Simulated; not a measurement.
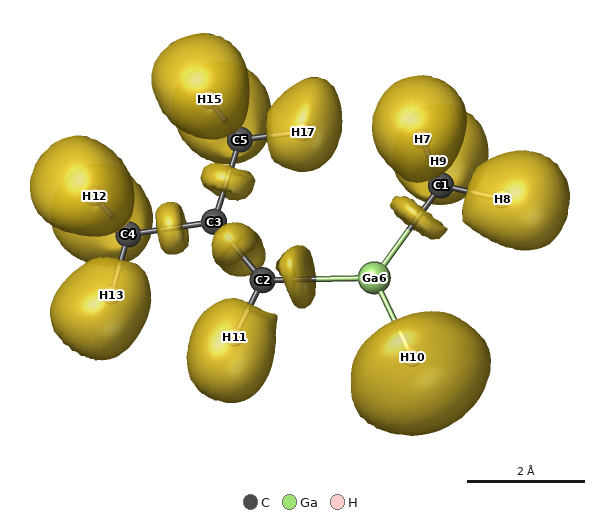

The picture shows: C5H11Ga (SMILES [CH3][GaH][CH]=C(C)C). Isosurface of the ELF at 0.8 (yellow), seen at a tilt. Core shells and regions of very low density are left out.

Geometry: r2SCAN-D4/def2-SVP.

These are results of isolated molecule in a Gaussian basis; Kohn-Sham density functional theory, functional PBE0, not measurements.

Input

```
crystal:
  periodic: [false, false, false]
  atoms:
    - symbol: C
      position_ang: [1.727138, 2.640031, 0.483817]
    - symbol: C
      position_ang: [0.890053, -0.633462, -0.351731]
    - symbol: C
      position_ang: [0.823936, -1.226057, 0.867885]
    - symbol: C
      position_ang: [0.483290, -2.682585, 1.031497]
    - symbol: C
      position_ang: [1.077724, -0.509237, 2.164006]
    - symbol: Ga
      position_ang: [1.304200, 1.212606, -0.808940]
    - symbol: H
      position_ang: [2.616174, 2.379510, 1.083354]
    - symbol: H
      position_ang: [1.923190, 3.598788, -0.019182]
    - symbol: H
      position_ang: [0.897041, 2.788979, 1.195128]
    - symbol: H
      position_ang: [1.291853, 1.554183, -2.345169]
    - symbol: H
      position_ang: [0.676222, -1.299075, -1.202504]
    - symbol: H
      position_ang: [1.295952, -3.216950, 1.555219]
    - symbol: H
      position_ang: [0.304111, -3.177831, 0.066917]
    - symbol: H
      position_ang: [-0.415945, -2.804372, 1.661376]
    - symbol: H
      position_ang: [1.905145, -0.988877, 2.716380]
    - symbol: H
      position_ang: [0.193781, -0.576573, 2.822873]
    - symbol: H
      position_ang: [1.324015, 0.550295, 2.021067]
basis:
  gaussian: {orbitals: def2-SVPD}
hamiltonian: {xc: {name: PBE0}}
output: {forces: true, orbitals: {seedname: orbitals}}
```

Launched as:

```sh
dft run input.yaml --threads 4 --pin off --max-ram 7830MiB --events-out events.jsonl --progress --plain --runs-dir runs
```

Q: Identify the bonds, lone pairs and shells in this picture.

A: The ELF exceeds this value in three regions between bonded C–C atoms (shared pairs), eleven regions around hydrogen nuclei and two lobes of the valence shell of C pointing towards Ga (polar bonds).

Values along some short contacts:
C–C (1.36 Å): the ELF peaks at about 0.95 between the atoms, as expected for a covalent bond. C–Ga (1.95 Å): the ELF peaks at about 0.95 in the valence shell of C, 0.7 Å from its nucleus, and is about 0.55 at the midpoint.

Time and hardware: the run behind this (17 atoms in its input) needed 7.5 s of wall time on 4 threads of Arm Neoverse V1. The host was shared, and the program was a development build.
